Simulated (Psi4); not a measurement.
# A workflow on CHClFNOSi (SMILES O=C=N[SiH](F)Cl), part 2 of 2

Psi4 1.11. Earlier steps stand in the parts before.

### 5 CHClNOSi: a structure relaxation at UB3LYP-D3(BJ)/def2-SVP (density fitting) (run 17)

Contents of chclnosi.py:

```python
import psi4

psi4.set_memory(1600000000)
psi4.set_num_threads(1)
psi4.set_output_file('run.log', False)

m = psi4.geometry("""
0 2
O      0.815200    -2.357500     1.658700
C      0.512200    -1.559700     0.874600
N      0.199300    -0.771000     0.028300
Si    -0.274200     0.722000    -0.596700
Cl    -0.652900     2.033600     0.904000
H     -1.456100     0.571700    -1.450200
symmetry c1
""")

psi4.set_options({
    'basis': 'def2-SVP',
    'reference': 'uks',
    'geom_maxiter': 50,
})

e, wfn = psi4.optimize("b3lyp-d3(bj)", molecule=m, return_wfn=True)
print(f'b3lyp-d3(bj) energy: {e:.10f} Eh')
print(m.to_string(dtype='xyz', units='Angstrom'))
```

On the command line:

```sh
$ python chclnosi.py
```

run.log:

```text
-----------------------------------------

    			 OPTKING 3.0: for geometry optimizations

    			        with contributions from

    			-----------------------------------------

		 -- Optimization Parameters --
	GEOM_MAXITER                   =              50
	ALG_GEOM_MAXITER               =              50
	PRINT                          =               1
	OPT_TYPE                       =             MIN
	STEP_TYPE                      =             RFO
	PROGRAM                        =            PSI4
	STEEPEST_DESCENT_TYPE          =         OVERLAP
	CONJUGATE_GRADIENT_TYPE        =        FLETCHER
	OPT_COORDINATES                =        INTERNAL
	RFO_FOLLOW_ROOT                =           False
	RFO_ROOT                       =               0
	ACCEPT_SYMMETRY_BREAKING       =           False
	DYNAMIC_LVL                    =               0
	DYNAMIC_LVL_MAX                =               0
	IRC_STEP_SIZE                  =             0.2
	IRC_DIRECTION                  =         FORWARD
	IRC_POINTS                     =              20
	IRC_MODE                       =          NORMAL
	IRC_CONVERGENCE                =            -0.7
	INTRAFRAG_STEP_LIMIT           =             0.5
	INTRAFRAG_STEP_LIMIT_MIN       =           0.001
	INTRAFRAG_STEP_LIMIT_MAX       =             1.0
	INTERFRAG_STEP_LIMIT           =             0.5
	INTERFRAG_STEP_LIMIT_MIN       =           0.001
	INTERFRAG_STEP_LIMIT_MAX       =             1.0
	ENSURE_BT_CONVERGENCE          =           False
	SIMPLE_STEP_SCALING            =           False
	CONSECUTIVE_BACKSTEPS          =               0
	RFO_NORMALIZATION_MAX          =             100
	RSRFO_ALPHA_MAX                =     100000000.0
	PRINT_TRAJECTORY_XYZ_FILE      =           False
	WRITE_TRAJECTORY               =           False
	FROZEN_DISTANCE                =
	FROZEN_BEND                    =
gradient() will perform analytic gradient computation.

   => Loading Basis Set <=

    Name: DEF2-SVP
    Role: ORBITAL
    Keyword: BASIS

   => B3LYP-D3(BJ): Empirical Dispersion <=

        s6 =       1.000000
        s8 =       1.988900
        a1 =       0.398100
        a2 =       4.421100

         ---------------------------------------------------------
                                   SCF
                              UKS Reference
                        1 Threads,   1525 MiB Core
         ---------------------------------------------------------

  ==> Geometry <==

    Molecular point group: c1
    Full point group: C1

    Geometry (in Angstrom), charge = 0, multiplicity = 2:

       Center              X                  Y                   Z               Mass
    ------------   -----------------  -----------------  -----------------  -----------------
         O            0.909522925058    -2.590317566977     1.178492828085    15.994914619570
         C            0.606522925058    -1.792517566977     0.394392828085    12.000000000000
         N            0.293622925058    -1.003817566977    -0.451907171915    14.003074004430
         SI          -0.179877074942     0.489182433023    -1.076907171915    27.976926534650
         CL          -0.558577074942     1.800782433023     0.423792828085    34.968852682000
         H           -1.361777074942     0.338882433023    -1.930407171915     1.007825032230

  Running in c1 symmetry.

  Rotational constants: A =      0.26579  B =      0.05269  C =      0.04425 [cm^-1]
  Rotational constants: A =   7968.05502  B =   1579.60784  C =   1326.62533 [MHz]
  Nuclear repulsion =  238.069869221473056

  Charge       = 0
  Multiplicity = 2
  Electrons    = 53
  Nalpha       = 27
  Nbeta        = 26

  ==> Algorithm <==

  SCF Algorithm Type is DF.
  DIIS enabled.
  MOM disabled.
  Fractional occupation disabled.
  Guess Type is SAD.
  Energy threshold   = 1.00e-08
  Density threshold  = 1.00e-08
  Integral threshold = 1.00e-12

  ==> Primary Basis <==

  Basis Set: DEF2-SVP
    Blend: DEF2-SVP
    Number of shells: 37
    Number of basis functions: 83
    Number of Cartesian functions: 88
    Spherical Harmonics?: true
    Max angular momentum: 2

  ==> DFT Potential <==

   => LibXC <=

    Version 7.1.2

   => Composite Functional: B3LYP-D3BJ2B <=

    B3LYP-d3bj2b Hyb-GGA Exchange-Correlation Functional

    Deriv               =              1
    GGA                 =           TRUE
    Meta                =          FALSE

    Exchange Hybrid     =           TRUE
    MP2 Hybrid          =          FALSE

   => Exchange Functionals <=

    0.0800   Slater exchange
    0.7200         Becke 88

   => Exact (HF) Exchange <=

    0.2000               HF

[... 73 lines left out ...]
	  Convergence Criteria     1.00e-06 *    3.00e-04 *             o    1.20e-03 *             o~
[... 119 lines left out ...]
	   Step    Total Energy     Delta E     Max Force     RMS Force      Max Disp      RMS Disp
[... 153 lines left out ...]
INFO     [psi4.optking.convcheck:76] Performing convergence check.
[... 72 lines left out ...]
	   Step    Total Energy     Delta E     Max Force     RMS Force      Max Disp      RMS Disp
[... 116 lines left out ...]
	Measures of convergence in internal coordinates in au.
[... 121 lines left out ...]
	                                 ==> Convergence Check <==
[... 110 lines left out ...]
	Current energy:      -918.0965321195
[... 115 lines left out ...]
	                                 ==> Convergence Check <==
[... 88 lines left out ...]
	Current energy:      -918.0965360192
[... 187 lines left out ...]
	                                 ==> Convergence Check <==
[... 117 lines left out ...]
   @DF-UKS iter   3:  -918.09642213684572   -1.29194e-06   1.77418e-05 DIIS
[... 16 lines left out ...]
   @S^2 Expected:                7.500000000E-01
[... 18 lines left out ...]
    DFT Exchange-Correlation Energy =     -56.8335724418735140
[... 124 lines left out ...]
	Measures of convergence in internal coordinates in au.
[... 105 lines left out ...]
   @DF-UKS iter   4:  -918.09644650957489   -3.98393e-07   1.37629e-06 DIIS
[... 16 lines left out ...]
   @S^2 Observed:                7.517581980E-01
[... 18 lines left out ...]
    Empirical Dispersion Energy =          -0.0104130674557757
[... 128 lines left out ...]
	   Step    Total Energy     Delta E     Max Force     RMS Force      Max Disp      RMS Disp
[... 118 lines left out ...]
   @DF-UKS iter   5:  -918.09651818774660   -5.07535e-07   4.03218e-06 DIIS
[... 16 lines left out ...]
   @S^2 Expected:                7.500000000E-01
[... 18 lines left out ...]
    DFT Exchange-Correlation Energy =     -56.8332958567270339
[... 124 lines left out ...]
	Measures of convergence in internal coordinates in au.
[... 116 lines left out ...]
   @DF-UKS iter   4:  -918.09653207326585   -1.19287e-06   3.04662e-06 DIIS
[... 16 lines left out ...]
   @S^2 Expected:                7.500000000E-01
[... 18 lines left out ...]
    DFT Exchange-Correlation Energy =     -56.8327374549809434
[... 124 lines left out ...]
	Measures of convergence in internal coordinates in au.
[... 105 lines left out ...]
   @DF-UKS iter   4:  -918.09653582119904   -2.20964e-07   9.23671e-07 DIIS
[... 16 lines left out ...]
   @S^2 Observed:                7.517849941E-01
[... 18 lines left out ...]
    Empirical Dispersion Energy =          -0.0104176411182576
[... 128 lines left out ...]
	   Step    Total Energy     Delta E     Max Force     RMS Force      Max Disp      RMS Disp
[... 85 lines left out ...]
   @DF-UKS iter   6:  -918.09653547422022   -4.26098e-10   1.01089e-07 DIIS
[... 16 lines left out ...]
   @S   Observed:                5.000000000E-01
[... 18 lines left out ...]
    Total Energy =                       -918.0965354742656928
[... 204 lines left out ...]
                           Total Energy        Delta E     RMS |[F,P]|
[... 9 lines left out ...]
   @DF-UKS iter   8:  -918.09653601922741   -1.13687e-12   8.51549e-09 DIIS
[... 61 lines left out ...]
    Nuclear Repulsion Energy =            232.2299920816121812
[... 31 lines left out ...]
 Dipole Z            :          1.5682826           -2.1532183           -0.5849357
[... 2 lines left out ...]
 ------------------------------------------------------------------------------------

	total time  =          7 seconds =       0.12 minutes

         ------------------------------------------------------------
                                   SCF GRAD
         ------------------------------------------------------------

  ==> Geometry <==

    Molecular point group: c1
    Full point group: C1

    Geometry (in Angstrom), charge = 0, multiplicity = 2:

       Center              X                  Y                   Z               Mass
    ------------   -----------------  -----------------  -----------------  -----------------
         O            1.060952789721    -2.791041841234     1.060097565286    15.994914619570
         C            0.613628962160    -1.906746631226     0.439943108241    12.000000000000
         N            0.128475178303    -1.016162358316    -0.210221347949    14.003074004430
         SI          -0.132644160196     0.466712274858    -1.038852570416    27.976926534650
         CL          -0.603780386865     1.956714036536     0.335681645572    34.968852682000
         H           -1.297805566407     0.269503444803    -1.950975772309     1.007825032230

  Nuclear repulsion =  232.229992081612181

   => Molecular Quadrature <=

    Radial Scheme          =       TREUTLER
    Pruning Scheme         =           NONE
    Nuclear Scheme         =       TREUTLER

    Blocking Scheme        =         OCTREE
    BS radius alpha        =              1
    Pruning alpha          =              1
    Radial Points          =             75
    Spherical Points       =            302
    Total Points           =         128841
    Total Blocks           =           1055
    Max Points             =            256
    Max Functions          =             80
    Weights Tolerance      =       1.00E-15

  -Total Gradient:
     Atom            X                  Y                   Z
    ------   -----------------  -----------------  -----------------
       1        0.000007979413    -0.000015291450    -0.000054730074
       2       -0.000130781743     0.000106696354     0.000012815618
       3        0.000093654243    -0.000152795391     0.000055161514
       4       -0.000051292360     0.000035040733    -0.000106505594
       5       -0.000016047970     0.000005757926     0.000052425375
       6        0.000067154218    -0.000016526587     0.000030492840

	total time  =          2 seconds =       0.03 minutes

    			-----------------------------------------

    			 OPTKING 3.0: for geometry optimizations

    			        with contributions from

    			-----------------------------------------

	                            ===> Fragment 1 <==

	 Z (Atomic Numbers)          Masses                          Geom
	       8.000000            15.994915          2.00491020 -5.27430468  2.00329406
	       6.000000            12.000000          1.15959068 -3.60322892  0.83137199
	       7.000000            14.003074          0.24278290 -1.92026856 -0.39726077
	      14.000000            27.976927         -0.25066113  0.88195838 -1.96314684
	      17.000000            34.968853         -1.14097957  3.69765363  0.63434638
	       1.000000             1.007825         -2.45249708  0.50928770 -3.68680989

	 - Coordinate -           - BOHR/RAD -       - ANG/DEG -
	 R(1,2)           =         2.209176           1.169046
	 R(2,3)           =         2.276495           1.204669
	 R(3,4)           =         3.247763           1.718642
[... 9 lines of this table left out ...]
	 D(2,3,4,6)       =        -3.416778        -195.766986

	        --- Internal Coordinate Step in ANG or DEG, aJ/ANG or AJ/DEG ---
	-------------------------------------------------------------------------------
	           Coordinate      Previous         Force          Change          New
	           ----------      --------        ------          ------        ------
	               R(1,2)       1.16905        0.00013       -0.00001       1.16903
	               R(2,3)       1.20467        0.00116        0.00011       1.20478
	               R(3,4)       1.71864       -0.00034       -0.00005       1.71860
[... 9 lines of this table left out ...]
	           D(2,3,4,6)    -195.76699       -0.00000       -0.33128    -196.09827
	-------------------------------------------------------------------------------

	                                 ==> Convergence Check <==

	Measures of convergence in internal coordinates in au.

	Criteria marked as inactive (o), active & met (*), and active & unmet ( ).

	----------------------------------------------------------------------------------------------
	   Step    Total Energy     Delta E     Max Force     RMS Force      Max Disp      RMS Disp
	----------------------------------------------------------------------------------------------
	  Convergence Criteria     1.00e-06 *    3.00e-04 *             o    1.20e-03 *             o
	----------------------------------------------------------------------------------------------
	    15    -918.09653602   -5.45e-07 *    1.41e-04 *    6.24e-05 o    6.03e-03      2.41e-03 o  ~
	----------------------------------------------------------------------------------------------

Next Geometry in Ang
	Fragment 1 (Ang)

	    O   1.0622888107  -2.7913515552   1.0593632552
	    C   0.6135794343  -1.9070340299   0.4402674636
	    N   0.1267429375  -1.0166596896  -0.2091338913
	   Si  -0.1325351660   0.4662462662  -1.0381924670
	   Cl  -0.6039736107   1.9574322044   0.3347785781
	    H  -1.2972755891   0.2703457294  -1.9514103102

    Final optimized geometry and variables:
    Molecular point group: c1
    Full point group: C1

    Geometry (in Angstrom), charge = 0, multiplicity = 2:

    O            1.060952789721    -2.791041841234     1.060097565286
    C            0.613628962160    -1.906746631226     0.439943108241
    N            0.128475178303    -1.016162358316    -0.210221347949
    SI          -0.132644160196     0.466712274858    -1.038852570416
    CL          -0.603780386865     1.956714036536     0.335681645572
    H           -1.297805566407     0.269503444803    -1.950975772309

[set-up sections that repeat, and orbital energies of the middle runs, are left out above]
```

The script printed:

```text
Optimizer: Optimization complete!
b3lyp-d3(bj) energy: -918.0965360192 Eh
6
0 2 CClHNOSi
O                     1.060952789721    -2.791041841234     1.060097565286
C                     0.613628962160    -1.906746631226     0.439943108241
N                     0.128475178303    -1.016162358316    -0.210221347949
Si                   -0.132644160196     0.466712274858    -1.038852570416
Cl                   -0.603780386865     1.956714036536     0.335681645572
H                    -1.297805566407     0.269503444803    -1.950975772309
```

Run time: 2.4 min. Hardware: 1 thread of Intel Xeon Platinum 8259CL at 2.50GHz (Skylake/Cascade Lake), shared host; peak memory 0.55 GiB.

Steps, from the record of the run:

```csv
step,energy from the first frame kept (eV),largest force (eV/Å)
0,0.0000,1.2945
1,-0.0684,0.3822
2,-0.0761,0.2173
3,-0.0794,0.2011
4,-0.0855,0.1813
5,-0.0907,0.1964
6,-0.0947,0.1092
7,-0.0962,0.0985
8,-0.0967,0.0849
9,-0.0973,0.0826
10,-0.0993,0.0978
11,-0.0996,0.0484
12,-0.0997,0.0151
13,-0.0997,0.0141
14,-0.0997,0.0096
```

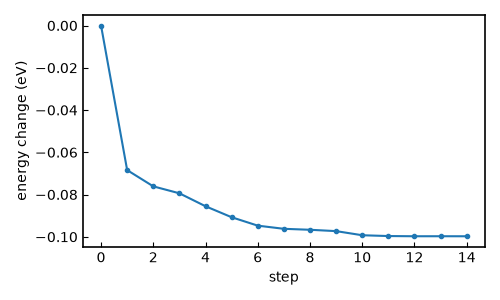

Energy along the run.

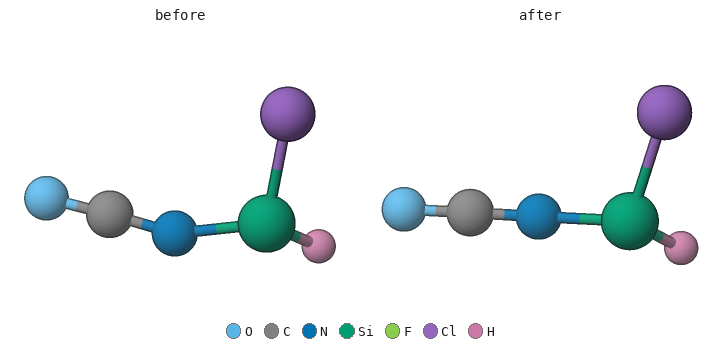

Before and after, at one scale.

After the run. Bond lengths: O1–C2 1.169 Å, C2–N3 1.205 Å, N3–Si4 1.719 Å, Si4–Cl5 2.081 Å, Si4–H6 1.493 Å. Angles: O1–C2–N3 178.4°, C2–N3–Si4 163.6°, N3–Si4–Cl5 109.5°, N3–Si4–H6 107.4°, Cl5–Si4–H6 108.7°.

### 6 All runs side by side

```csv
run,level,iteration cap,task,partner,energy (Eh),dipole moment (D),HOMO energy (eV),LUMO energy (eV),wall time
1,B3LYP-D3(BJ)/def2-SVP (density fitting),–,energy,base,-1017.975208,1.17,-8.94,-0.19,9.9 s
2,B3LYP-D3(BJ)/def2-SVP (density fitting),–,energy,Si4–F5 1.34 Å,-1017.896068,1.29,-8.74,0.05,11 s
3,B3LYP-D3(BJ)/def2-SVP (density fitting),–,energy,Si4–F5 1.82 Å,-1017.956779,1.83,-9.13,-0.63,10 s
4,B3LYP-D3(BJ)/def2-SVP (density fitting),–,energy,Si4–F5 2.06 Å,-1017.913695,2.74,-9.17,-1.62,12 s
5,UB3LYP-D3(BJ)/def2-SVP (density fitting),–,energy,Si4–F5 2.06 Å,-1017.913695,2.74,-9.17,-1.62,21 s
6,B3LYP-D3(BJ)/def2-SVP (density fitting),–,energy,Si4–F5 2.37 Å,-1017.857126,3.91,-8.25,-2.89,11 s
7,UB3LYP-D3(BJ)/def2-SVP (density fitting),–,energy,Si4–F5 2.37 Å,-1017.857126,3.91,-8.25,-2.89,18 s
8,B3LYP-D3(BJ)/def2-SVP (density fitting),–,energy,Si4–F5 2.85 Å,-1017.792385,5.35,-7.36,-4.15,13 s
9,UB3LYP-D3(BJ)/def2-SVP (density fitting),–,energy,Si4–F5 2.85 Å,-1017.794143,4.65,-7.38,-4.00,23 s
10,B3LYP-D3(BJ)/def2-SVP (density fitting),–,energy,Si4–F5 3.48 Å,-1017.739381,6.67,-6.93,-5.02,16 s
11,UB3LYP-D3(BJ)/def2-SVP (density fitting),–,energy,Si4–F5 3.48 Å,-1017.758282,3.90,-6.81,-4.79,25 s
12,UB3LYP-D3(BJ)/def2-SVP (density fitting),–,energy,Si4–F5 4.74 Å,not converged,–,–,–,99 s
13,UB3LYP-D3(BJ)/def2-SVP (density fitting),150,energy,Si4–F5 4.74 Å,not converged,–,–,–,15 s
14,UB3LYP-D3(BJ)/def2-SVP (density fitting),100,energy,Si4–F5 4.74 Å,timeout,–,–,–,6.8 min
15,UB3LYP-D3(BJ)/def2-SVP (density fitting),–,energy,fragment,-99.640478,0.00,-11.50,-6.75,5.1 s
16,UB3LYP-D3(BJ)/def2-SVP (density fitting),–,energy,fragment,-918.092870,1.33,-5.98,-3.01,11 s
17,UB3LYP-D3(BJ)/def2-SVP (density fitting),–,optimise,fragment,-918.096536,1.56,-6.30,-3.42,2.4 min
```

### 7 What came out

What follows sums up all 2 parts.

| quantity | value |
| --- | --- |
| CHClNOSi, run 17: total energy at the end | -918.09654 Eh |
| CHClNOSi, run 17: dipole moment | 1.56 D |
| CHClNOSi, run 17: HOMO energy (highest over α and β) | -6.30 eV |
| CHClNOSi, run 17: LUMO energy (lowest over α and β) | -3.42 eV |
| CHClNOSi, run 17: dispersion energy | -27.35 kJ/mol |
| CHClNOSi, run 17: ⟨S²⟩ | 0.752 |
| interaction energy of the rigid parts F and CHClNOSi (parts in their own basis; closest atoms 1.58 Å apart) | -6.581 eV |
| energy change with the Si4–F5 bond shortened from 1.581 to 1.344 Å | 2.154 eV |
| energy change with the Si4–F5 bond stretched from 1.581 to 3.478 Å | 6.417 eV |
| energy change with the Si4–F5 bond stretched from 1.581 to 2.371 Å | 3.213 eV |
| energy change with the Si4–F5 bond stretched from 1.581 to 2.846 Å | 4.975 eV |
| energy change with the Si4–F5 bond stretched from 1.581 to 2.055 Å | 1.674 eV |
| energy change with the Si4–F5 bond stretched from 1.581 to 1.818 Å | 0.501 eV |

What this shows: The interaction energy of the rigid parts F and CHClNOSi (parts in their own basis; closest atoms 1.58 Å apart) is −6.58 eV (−152 kcal/mol): the parts attract. Without counterpoise this holds the superposition error of the basis. With the Si4–F5 bond shortened from 1.581 to 1.344 Å the energy rises by 2.15 eV (208 kJ/mol). The first shape isn't relaxed at this level, so the change isn't measured from a minimum. With the Si4–F5 bond stretched from 1.581 to 3.478 Å the energy rises by 6.42 eV (148 kcal/mol). A restricted reference can't describe the breaking bond well at this length. With the Si4–F5 bond stretched from 1.581 to 2.371 Å the energy rises by 3.21 eV (74 kcal/mol). With the Si4–F5 bond stretched from 1.581 to 2.846 Å the energy rises by 4.97 eV (115 kcal/mol). With the Si4–F5 bond stretched from 1.581 to 2.055 Å the energy rises by 1.67 eV (162 kJ/mol). In run 10 a closed-shell determinant meets a far-stretched bond, which it describes badly. Spin contamination of the reference: run 11 ⟨S²⟩ = 0.65, run 9 ⟨S²⟩ = 0.24. Where it is this large, the reference is a mixture of spin states, and values that rest on it are in doubt. All runs together took 14 min, the longest 6.8 min. 3 of the 17 runs did not end normally.
